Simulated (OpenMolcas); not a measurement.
Run report: SnNH$_{4}$F, excited-state calculation (part 1 of 2)

System: SnNH$_{4}$F, SMILES [NH2][SnH2][F].
Method: MC-PDFT (tPBE)/ANO-RCC-VDZP, DKH2 (OpenMolcas 26.06).

The geometry comes from this level: PBE0-D4/def2-TZVP.

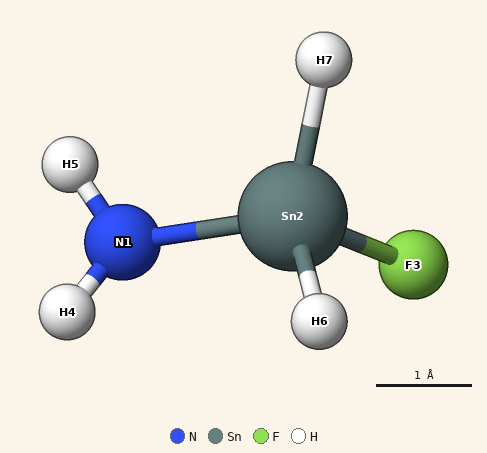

Figure 1. The structure (ball-and-stick view, seen at a tilt; atoms are numbered from 1 in the order of the input). Sticks mark near contacts. Bond lengths as drawn: F–Sn 1.93 Å, H–N 1.01 Å, H–Sn 1.70 Å and N–Sn 1.99 Å.

Results in brief:

| quantity | value |
| --- | --- |
| outcome | converged |
| total energy | −6331.789128 hartree |
| basis functions | 91 |
| dipole moment | 4.64 debye |
| hardware | 1 thread of Intel Xeon (Granite Rapids), 64 GiB of memory available, shared host |
| wall time | 20 s |
| peak memory | 0.37 GiB |

Input:
```
&GATEWAY
Coord = struct.xyz
Basis = ANO-RCC-VDZP
Group = NoSym
RICD
&SEWARD
GridInput
Grid=UltraFine
End of Grid
&RASSCF
FileOrb = $CurrDir/step2.RasOrb
Spin = 1
Nactel = 2 0 0
Inactive = 34
Ras2 = 2
CIRoot = 3 3 1
OrbListing = Nothing
OrbAppear = Compact
&MCPDFT
KSDFT = T:PBE
```

File struct.xyz:
```
7

N     -0.824600     0.088300    -0.943000
Sn     0.497700    -0.065100     0.542900
F      0.233900    -1.827500     1.272400
H     -1.584200     0.741400    -0.829600
H     -0.469500     0.125500    -1.885700
H      0.113100     0.971100     1.833800
H      2.094900    -0.101800    -0.036600
```

Launch command:
```bash
export MOLCAS_MEM=1860
pymolcas step8.inp > step8.log
```

Output:
```
--- Start Module: gateway ---

                                              &GATEWAY

                       available to each process: 1.9 GB of memory, 1 thread

++    Symmetry information:
      ---------------------

                    Character Table for C1

                             E
                    a        1  x, y, xy, Rz, z, xz, Ry, yz, Rx, I
--

++    Basis set information:
      ----------------------

      Basis set label: N.ANO-RCC...3S2P1D.

      Electronic valence basis set:
      ------------------
      Associated Effective Charge   7.000000 au
      Associated Actual Charge      7.000000 au
      Nuclear Model: Point charge

      Shell  nPrim  nBasis  Cartesian Spherical Contaminant
         s      14       3        X
         p       9       2        X
         d       4       1                 X

      Basis set label: SN.ANO-RCC...6S5P3D1F.

      Electronic valence basis set:
      ------------------
      Associated Effective Charge  50.000000 au
      Associated Actual Charge     50.000000 au
      Nuclear Model: Point charge

      Shell  nPrim  nBasis  Cartesian Spherical Contaminant
         s      22       6        X
         p      19       5        X
         d      13       3                 X
         f       5       1                 X

      Basis set label: F.ANO-RCC...3S2P1D.

      Electronic valence basis set:
      ------------------
      Associated Effective Charge   9.000000 au
      Associated Actual Charge      9.000000 au
      Nuclear Model: Point charge

      Shell  nPrim  nBasis  Cartesian Spherical Contaminant
         s      14       3        X
         p       9       2        X
         d       4       1                 X

      Basis set label: H.ANO-RCC...2S1P.

      Electronic valence basis set:
      ------------------
      Associated Effective Charge   1.000000 au
      Associated Actual Charge      1.000000 au
      Nuclear Model: Point charge

      Shell  nPrim  nBasis  Cartesian Spherical Contaminant
         s       8       2        X
         p       4       1        X
--

++    Molecular structure info:
      -------------------------

                    ************************************************
                    **** Cartesian Coordinates / bohr, angstrom ****
                    ************************************************

     Center  Label                x              y              z                     x              y              z
        1      N1              -1.558268       0.166863      -1.782012             -0.824600       0.088300      -0.943000
        2      SN2              0.940517      -0.123021       1.025932              0.497700      -0.065100       0.542900
        3      F3               0.442007      -3.453474       2.404488              0.233900      -1.827500       1.272400
        4      H4              -2.993704       1.401043      -1.567717             -1.584200       0.741400      -0.829600
        5      H5              -0.887226       0.237161      -3.563457             -0.469500       0.125500      -1.885700
        6      H6               0.213728       1.835113       3.465380              0.113100       0.971100       1.833800
        7      H7               3.958787      -0.192374      -0.069164              2.094900      -0.101800      -0.036600

                    ***************************************
                    *    InterNuclear Distances / bohr    *
                    ***************************************

               1 N1            2 SN2           3 F3            4 H4            5 H5            6 H6
    1 N1       0.000000
    2 SN2      3.769948        0.000000
    3 F3       5.885127        3.638797        0.000000
    4 H4       1.905151        4.952563        7.151843        0.000000
    5 H5       1.904937        4.953066        7.141709        3.126475        0.000000
    6 H6       5.784302        3.211451        5.398774        5.983987        7.291783        0.000000
    7 H7       5.787987        3.211542        5.396431        7.288469        5.989861        5.534363

               7 H7
    7 H7       0.000000

                    *******************************************
                    *    InterNuclear Distances / angstrom    *
                    *******************************************

               1 N1            2 SN2           3 F3            4 H4            5 H5            6 H6
    1 N1       0.000000
    2 SN2      1.994971        0.000000
    3 F3       3.114275        1.925569        0.000000
    4 H4       1.008162        2.620783        3.784592        0.000000
    5 H5       1.008049        2.621050        3.779230        1.654459        0.000000
    6 H6       3.060921        1.699426        2.856908        3.166589        3.858645        0.000000
    7 H7       3.062871        1.699475        2.855668        3.856892        3.169698        2.928659

               7 H7
    7 H7       0.000000

                    **************************************
                    *    Valence Bond Angles / degree    *
                    **************************************
                          Atom centers                 Phi
                      4 H4       1 N1       5 H5       110.29
--

            Nuclear Potential Energy            295.27119687 au

--- Stop Module: gateway /rc=_RC_ALL_IS_WELL_ ---
--- Module gateway spent 6 seconds ---

--- Start Module: seward ---

                                              &SEWARD

                       available to each process: 1.9 GB of memory, 1 thread

               SEWARD will generate:
                  Multipole Moment integrals up to order  2
                  Kinetic Energy integrals
                  Nuclear Attraction integrals (point charge)
                  One-Electron Hamiltonian integrals
                  Velocity integrals
                  Relativistic Douglas-Kroll-Hess integrals:
                    - Parametrization         : EXP
                    - DKH order of Hamiltonian: 2
                    - DKH order of Properties : 0
                         - multipole moment operators
                         - electric potential operators
                         - contact operators
                  Orbital angular momentum around (  0.6349  -0.4761   0.9048 )
                  Velocity quadrupole around (  0.6349  -0.4761   0.9048 )
                  Atomic mean-field integrals
                  RI decomposed two-electron repulsion integrals stored Cholesky style
                   - acCD auxiliary basis
                   - CD Threshold:   1.00E-04

                   Integrals are discarded if absolute value <: 1.00E-14
                   Integral cutoff threshold is set to       <: 1.00E-16

            Nuclear Potential Energy            295.27119687 au

      Basis set specifications :
      Symmetry species         a
      Basis functions           91

--- Stop Module: seward /rc=_RC_ALL_IS_WELL_ ---
--- Module seward spent 2 seconds ---

--- Start Module: rasscf ---

                                              &RASSCF

                       available to each process: 1.9 GB of memory, 1 thread

      Header of the ONEINT file:
      --------------------------

      OrdInt status: non-squared

      Cartesian coordinates in angstrom:
      -----------------------------------------------------
      No.  Label        X            Y            Z
      -----------------------------------------------------
       1   N1        -0.82460000   0.08830000  -0.94300000
       2   SN2        0.49770000  -0.06510000   0.54290000
       3   F3         0.23390000  -1.82750000   1.27240000
       4   H4        -1.58420000   0.74140000  -0.82960000
       5   H5        -0.46950000   0.12550000  -1.88570000
       6   H6         0.11310000   0.97110000   1.83380000
       7   H7         2.09490000  -0.10180000  -0.03660000
      -----------------------------------------------------
      Nuclear repulsion energy =  295.27119687

++    Wave function specifications:
      -----------------------------

      Number of closed shell electrons          68
      Number of electrons in active shells       2
      Max number of holes in RAS1 space          0
      Max nr of electrons in RAS3 space          0
      Number of inactive orbitals               34
      Number of active orbitals                  2
      Number of secondary orbitals              55
      Spin quantum number                      0.0
      State symmetry                             1
--

++    Orbital specifications:
      -----------------------

      Symmetry species                           1
                                                 a
      Frozen orbitals                            0
      Inactive orbitals                         34
      Active orbitals                            2
      RAS1 orbitals                              0
      RAS2 orbitals                              2
      RAS3 orbitals                              0
      Secondary orbitals                        55
      Deleted orbitals                           0
      Number of basis functions                 91
--

++    CI expansion specifications:
      ----------------------------

      Number of CSFs                             3
      Number of spin combinations                3
      Number of determinants                     4
      Number of root(s) required                 3
      Root chosen for geometry opt.              3
      CI roots used                              1     2     3
      weights                                0.333 0.333 0.333
      highest root included in the CI            3
      max. size of the explicit Hamiltonian      3
--

++    Optimization specifications:
      ----------------------------

      RASSCF algorithm: LK RI/DF
      Maximum number of macro iterations       200
      Maximum number of SX iterations          100
      Threshold for RASSCF energy            1.000E-08
      Threshold for max MO rotation          1.000E-01
      Threshold for max BLB element          1.000E-04
      Level shift parameter                  5.000E-01
      Make Quasi-Newton update
--

      The MO-coefficients are taken from the file:
      step2.RasOrb
      Title: RASSCF average (pseudo-natural) orbitals

      Total molecular charge    0.00

      ************************************************************************************************************************
      *                                            Wave function control section                                             *
      ************************************************************************************************************************

                                         RASSCF iterations: Energy and convergence statistics
                                         ----------------------------------------------------

          iter iter root      energy       change     param      element    value   shift minimum  type update hh:mm:ss
 Nr of preliminary CI iterations:   1
      Total energies have been shifted. Add                -6000.00 au
        1   1    3    0  -328.57275727    0.00E+00  -9.40E-06   29  36 1 -8.07E-06   0.23   0.00    SX    NO    0:00:00
        2   1    3    0  -328.57275727   -8.57E-10  -6.51E-06   29  36 1 -5.58E-06   0.23   0.00    SX    NO    0:00:00
        3   1    3    0  -328.57275727   -3.35E-10  -4.64E-06   29  36 1 -3.98E-06   0.23   0.00    SX    NO    0:00:00
        4   1    3    0  -328.57275727   -1.57E-10  -3.54E-06   29  36 1 -2.87E-06   0.23   0.00    SX    NO    0:00:00
      Convergence after  4 iterations
        5   1    3    0  -328.57275727   -1.04E-10  -3.54E-06   29  36 1 -2.13E-06   0.23   0.00    SX    NO    0:00:00

      ************************************************************************************************************************
                                                      Wave function printout:
                       occupation of active orbitals, and spin coupling of open shells (u,d: Spin up or down)
      ************************************************************************************************************************

      Note: transformation to natural orbitals
      has been made, which may change the order of the CSFs.

      printout of CI-coefficients larger than  0.05 for root  1
      energy=   -6328.828563
      conf/sym  11     Coeff  Weight
             2  ud   0.34040 0.11587
             3  02   0.93976 0.88314

      printout of CI-coefficients larger than  0.05 for root  2
      energy=   -6328.627082
      conf/sym  11     Coeff  Weight
             1  20   0.26420 0.06980
             2  ud   0.90395 0.81713
             3  02  -0.33625 0.11307

      printout of CI-coefficients larger than  0.05 for root  3
      energy=   -6328.262627
      conf/sym  11     Coeff  Weight
             1  20   0.96396 0.92921
             2  ud  -0.25884 0.06700
             3  02   0.06155 0.00379

      Natural orbitals and occupation numbers for root  1
      sym 1:   0.001618   1.998382

      Natural orbitals and occupation numbers for root  2
      sym 1:   0.898233   1.101767

      Natural orbitals and occupation numbers for root  3
      sym 1:   1.998665   0.001335

      ************************************************************************************************************************
      *                                                    Final results                                                     *
      ************************************************************************************************************************

++    Final optimization conditions:
      ------------------------------

      Average CI energy                           -6328.57275727
      RASSCF energy for state  3                  -6328.26262652
      Super-CI energy                                -0.00000000
      RASSCF energy change                           -0.00000000
      Max change in MO coefficients              -5.373E-06
      Max non-diagonal density matrix element    -3.539E-06
      Maximum BLB matrix element                 -2.131E-06
      (orbital pair  29,  36 in symmetry   1)
      Norm of electronic gradient            3.348E-01
--

      Final state energy(ies):
      ------------------------

::    RASSCF root number  1 Total energy:  -6328.82856297
::    RASSCF root number  2 Total energy:  -6328.62708233
::    RASSCF root number  3 Total energy:  -6328.26262652
      Von Neumann Entropy (Root   1) =  0.00947

      Mulliken population analysis for root number:  1
      -----------------------------------------------

++    Molecular charges:
      ------------------

      Mulliken charges per centre
      ---------------------------

                N1      SN2     F3      H4      H5      H6      H7
      Total    7.6985 48.4318  9.6948  0.9139  0.9141  1.1732  1.1737

      N-E     -0.6985  1.5682 -0.6948  0.0861  0.0859 -0.1732 -0.1737

      Total electronic charge=   70.000000

      Total            charge=   -0.000000
--

      Expectation values of various properties for root number:  1
      -----------------------------------------------------------

++    Molecular properties:
      ---------------------

      Charge (e):
                      =   -0.0000
      Dipole Moment (debye):
      Origin of the operator (angstrom)=    0.3360   -0.2519    0.4788
                   X=  1.1903E+00               Y=  4.3136E+00               Z= -1.2196E+00           Total=  4.6381E+00
      Quadrupole Moment (debye*angstrom):
      Origin of the operator (angstrom)=    0.3360   -0.2519    0.4788
                  XX= -3.7490E+01              XY= -3.0158E+00              XZ= -2.4815E-01              YY= -4.3230E+01
                  YZ=  1.2199E+00              ZZ= -3.6520E+01
      In traceless form (debye*angstrom)
                  XX=  2.3848E+00              XY= -4.5237E+00              XZ= -3.7222E-01              YY= -6.2246E+00
                  YZ=  1.8298E+00              ZZ=  3.8397E+00
--

      LoProp population analysis for root number:  1
      -----------------------------------------------

++    LoProp analysis:
      ----------------

++    Static properties:
      ------------------

      LoProp Charges per center

                   N1       SN2      F3       H4       H5       H6       H7
      Nuclear      7.0000  50.0000   9.0000   1.0000   1.0000   1.0000   1.0000
      Electronic  -8.0319 -48.7215  -9.6490  -0.6939  -0.6939  -1.1047  -1.1051

      Total       -1.0319   1.2785  -0.6490   0.3061   0.3061  -0.1047  -0.1051
--

      Natural Bond Order analysis for root number:  1
```
